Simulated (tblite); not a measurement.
**CO2: frequency calculation**

The run: frequency calculation of CO2, SMILES O=C=O. Method and program: GFN2-xTB harmonic vibrations, gas phase (tblite 0.8.0).

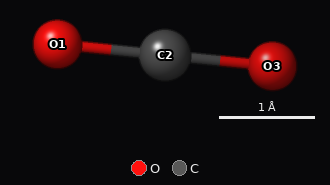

The structure (ball-and-stick view, seen at an oblique angle; atoms are numbered from 1 in the order of the input). Bond lengths as drawn: C–O 1.14 Å.

Results in brief

```tsv
quantity	value
outcome	converged
total energy	−280.5073 eV
zero-point energy	7.4640 kcal/mol
hardware	1 CPU thread, shared host
peak memory	0.19 GiB
```

Input file
```
{"job": {"kind": "ir", "xc": "GFN2-xTB", "basis": "xTB"}, "charge": 0, "multiplicity": 1}
O     -1.134265     0.163741    -0.012148
C      0.007662     0.101776    -0.008368
O      1.149565     0.039813    -0.004591
```

The first line tells a small driver script what to run in tblite; the rest is the geometry in Å.

Command:
```bash
OMP_NUM_THREADS=1 python <driver script> task.json out
```

Output
```
mode    cm-1     km/mol
  1     600.6     68.74
  2     600.6     68.74
  3    1425.3      0.00
  4    2594.8   1047.41
ZPE 31.230  H(298)-E 40.762  G(298)-E -23.141 kJ/mol  S 214.33 J/(mol K)
```

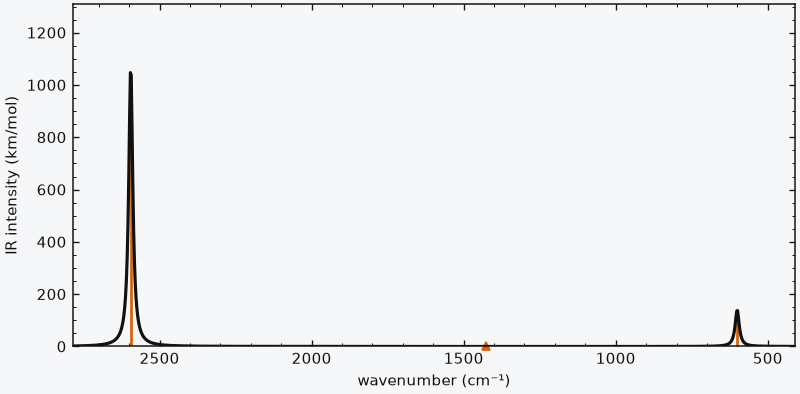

Harmonic infrared spectrum, unscaled: sticks (degenerate modes added up, dark ones marked on the axis) with a Lorentzian envelope of 16 cm⁻¹ full width, scaled to the tallest stick. 4 modes from 601 to 2595 cm⁻¹, none imaginary. The strongest line is at 2595 cm⁻¹ (1047 km/mol). All modes, in cm⁻¹ (km/mol): 601 (69), 601 (69), 1425 (0.0), 2595 (1047).

The GFN2-xTB harmonic vibrations run behind this (3 atoms in its input) took 0.04 s of wall time on one thread of Intel Xeon Platinum 8581C. The machine was shared with other jobs.
